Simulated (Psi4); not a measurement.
**C2H2F (SMILES C=[C]F) at UM06-L/6-31G(d) (spherical functions, sweep point 5)**

What is the vertical electron affinity of C2H2F at UM06-L/6-31G* (spherical functions, sweep point 5)? The job is set up through a Python script.

The calculation is run with Psi4 1.11.

4 further runs of the same task are left out: 4 set aside as unsound or not needed.

### 1 The system as given

C2H2F: 5 atoms, total charge 0, spin state doublet. SMILES: `C=[C]F`. Geometry: relaxed at PBE0-D4/def2-TZVP.

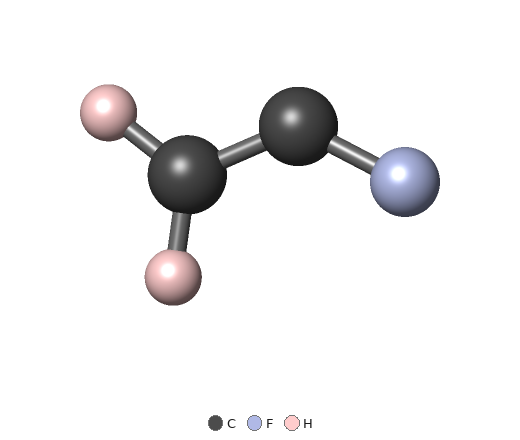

Viewed from a chosen angle; carbon dark grey, fluorine light blue, hydrogen pink.

### 2 A single-point energy at UM06-L/6-31G(d) (spherical functions, sweep point 5)

run.py

```python
import psi4

psi4.set_memory('1600 MB')
psi4.set_num_threads(1)
psi4.set_output_file('psi4.out', False)

m = psi4.geometry("""
0 2
C      0.488200    -0.200400     0.008400
C     -0.592700     0.393700     0.447100
F     -1.725600     0.629500    -0.148900
H      0.534700    -0.590400    -1.005400
H      1.345200    -0.306200     0.657500
symmetry c1
""")

psi4.set_options({
    'basis': '6-31G*',
    'reference': 'uks',
    'puream': True,
    'scf_type': 'pk',
    'dft_radial_points': 75,
    'dft_spherical_points': 302,
    'maxiter': 150,
})

e = psi4.energy('m06-l', molecule=m)
print(f'm06-l energy: {e:.10f} Eh')
for k, v in sorted(psi4.core.scalar_variables().items()):
    print(f'{k:45s} {v:18.10f}')
```

The run is started by

```
$ python run.py
```

psi4.out:

```text
[...]
  Running in c1 symmetry.
[...]
  Nuclear repulsion =   60.961139739115154
[...]
  Multiplicity = 2
[...]
  Nalpha       = 12
  Nbeta        = 11
[...]
    Number of basis functions: 46
[...]
   @UKS iter   1:  -176.92990774467103   -1.88184e-01   1.24607e-02 DIIS/ADIIS
[...]
   @UKS iter  11:  -177.10774834006148   -1.19102e-08   3.40193e-07 DIIS
[...]
   @S^2 Observed:                7.649448579E-01
[...]
    Orbital Energies [Eh]
    ---------------------
    Alpha Occupied:
       1A    -24.561644     2A    -10.161129     3A    -10.060508
       4A     -1.247241     5A     -0.739345     6A     -0.579520
       7A     -0.464717     8A     -0.461955     9A     -0.446722
      10A     -0.386334    11A     -0.244301    12A     -0.220381
    Alpha Virtual:
      13A     -0.002607    14A      0.104415    15A      0.130489
      16A      0.243449    17A      0.318945    18A      0.503761
      19A      0.528221    20A      0.536819    21A      0.588100
      22A      0.625065    23A      0.664446    24A      0.797895
      25A      0.850944    26A      0.897086    27A      1.064367
[...]
  @UKS Final Energy:  -177.10774834006148
   => Energetics <=
    Nuclear Repulsion Energy =             60.9611397391151542
    One-Electron Energy =                -363.0815517461052764
    Two-Electron Energy =                 147.0107991787983508
    DFT Exchange-Correlation Energy =     -21.9981355118696946
    Empirical Dispersion Energy =           0.0000000000000000
    VV10 Nonlocal Energy =                  0.0000000000000000
    Total Energy =                       -177.1077483400614767
[...]
 Multipole Moments:
 ------------------------------------------------------------------------------------
     Multipole            Electronic (a.u.)      Nuclear  (a.u.)        Total (a.u.)
 ------------------------------------------------------------------------------------
 L = 1.  Multiply by 2.5417464519 to convert [e a0] to [Debye]
 Dipole X            :         -3.7968794            4.0554146            0.2585352
 Dipole Y            :          1.5863775           -1.7111878           -0.1248103
 Dipole Z            :          0.1752009           -0.2330006           -0.0577997
 Magnitude           :                                                    0.2928462
[...]
```

On the terminal:

```text
m06-l energy: -177.1077483401 Eh
CURRENT ENERGY                                   -177.1077483401
CURRENT REFERENCE ENERGY                         -177.1077483401
DD SOLVATION ENERGY                                 0.0000000000
DFT FUNCTIONAL TOTAL ENERGY                      -177.1077483401
DFT TOTAL ENERGY                                 -177.1077483401
DFT VV10 ENERGY                                     0.0000000000
DFT XC ENERGY                                     -21.9981355119
GRID ELECTRONS ALPHA                               12.0000063149
GRID ELECTRONS BETA                                11.0000067534
GRID ELECTRONS TOTAL                               23.0000130683
NUCLEAR REPULSION ENERGY                           60.9611397391
ONE-ELECTRON ENERGY                              -363.0815517461
PCM POLARIZATION ENERGY                             0.0000000000
PE ENERGY                                           0.0000000000
SCF ITERATION ENERGY                             -177.1077483401
SCF ITERATIONS                                     11.0000000000
SCF TOTAL ENERGY                                 -177.1077483401
TWO-ELECTRON ENERGY                               147.0107991788
XC GRID RADIAL POINTS                              75.0000000000
XC GRID SPHERICAL POINTS                          302.0000000000
XC GRID TOTAL POINTS                           107787.0000000000
```

Run time: 5.1 s. Hardware: 1 thread of Intel Xeon 6975P-C (Granite Rapids), shared host; peak memory 0.55 GiB.

### 3 The singlet anion

calc.py

```python
import psi4

psi4.set_memory('1600 MB')
psi4.set_num_threads(1)
psi4.set_output_file('output.dat', False)

geom = psi4.geometry("""
-1 1
C      0.488200    -0.200400     0.008400
C     -0.592700     0.393700     0.447100
F     -1.725600     0.629500    -0.148900
H      0.534700    -0.590400    -1.005400
H      1.345200    -0.306200     0.657500
symmetry c1
""")

psi4.set_options({
    'basis': '6-31G*',
    'puream': True,
    'scf_type': 'pk',
    'dft_radial_points': 75,
    'dft_spherical_points': 302,
})

result, w = psi4.energy('m06-l', return_wfn=True)
print(f'm06-l energy: {result:.10f} Eh')
```

The run is started by

```
$ python calc.py
```

output.dat:

```text
[...]
  Running in c1 symmetry.
[...]
  Nuclear repulsion =   60.961139739115154
[...]
  Multiplicity = 1
[...]
  Nalpha       = 12
  Nbeta        = 12
[...]
    Number of basis functions: 46
[...]
   @RKS iter   1:  -176.78713087429918   -4.54069e-02   1.57523e-02 DIIS/ADIIS
[...]
   @RKS iter   9:  -177.08618505195710   -1.29072e-08   4.66002e-07 DIIS
[...]
    Orbital Energies [Eh]
    ---------------------
    Doubly Occupied:
       1A    -24.251644     2A     -9.777097     3A     -9.760169
       4A     -0.942064     5A     -0.426135     6A     -0.280995
       7A     -0.164431     8A     -0.152263     9A     -0.151242
      10A     -0.105068    11A      0.054358    12A      0.163622
[...]
  @RKS Final Energy:  -177.08618505195710
   => Energetics <=
    Nuclear Repulsion Energy =             60.9611397391151542
    One-Electron Energy =                -370.0319211422429362
    Two-Electron Energy =                 154.3260704523793265
    DFT Exchange-Correlation Energy =     -22.3414741012086289
    Empirical Dispersion Energy =           0.0000000000000000
    VV10 Nonlocal Energy =                  0.0000000000000000
    Total Energy =                       -177.0861850519571021
[...]
 Multipole Moments:
 ------------------------------------------------------------------------------------
     Multipole            Electronic (a.u.)      Nuclear  (a.u.)        Total (a.u.)
 ------------------------------------------------------------------------------------
 L = 1.  Multiply by 2.5417464519 to convert [e a0] to [Debye]
 Dipole X            :         -4.7315198            4.0554146           -0.6761052
 Dipole Y            :          1.7672361           -1.7111878            0.0560483
 Dipole Z            :         -0.3538556           -0.2330006           -0.5868562
 Magnitude           :                                                    0.8970284
[...]
```

The script printed:

```text
m06-l energy: -177.0861850520 Eh
```

Wall time 3.6 s (1 thread of Intel Xeon 6975P-C (Granite Rapids), shared host); peak memory 0.55 GiB.

### 4 Outcome

At UM06-L/6-31G* (spherical functions, sweep point 5):

```
                                                            quantity          value
                                         doublet C2H2F: total energy  -177.10775 Eh
                                        doublet C2H2F: dipole moment         0.74 D
                   doublet C2H2F: HOMO energy (highest over α and β)       -6.00 eV
                    doublet C2H2F: LUMO energy (lowest over α and β)       -2.53 eV
                                                 doublet C2H2F: ⟨S²⟩          0.765
                                         singlet anion: total energy  -177.08619 Eh
                                          singlet anion: HOMO energy        4.45 eV
                                          singlet anion: LUMO energy        8.47 eV
singlet anion: HOMO–LUMO gap (to an unbound level, set by the basis)        4.02 eV
                   vertical electron affinity (to the singlet anion)      -0.587 eV
```

What this shows: The anion lies 0.59 eV (13.5 kcal/mol) above the neutral: the electron isn't bound at this level, and such a value depends on the basis. Without diffuse functions anions come out too high. The HOMO (singlet anion) lies at positive energy, 4.45 eV, as semi-local functionals often give for anions; only total energies tell whether the electron is bound.
